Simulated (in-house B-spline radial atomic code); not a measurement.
Coherent X-ray scattering factor of Po LXXVI (Po75+), [He] 2s2 2p5. Level of theory: Dirac-Hartree-Fock, average of configuration, Fermi nucleus of rms radius 5.5628 fm; calculated with a B-spline radial code for spherical atoms.

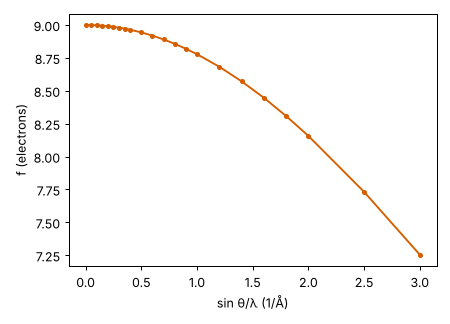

Question: What is f at sin θ/λ = 0.25 Å⁻¹?

Answer: 8.986 electrons, against 9 in the forward direction.

A run of the calculation behind this took 0.27 s of wall time on one thread (processor not recorded).
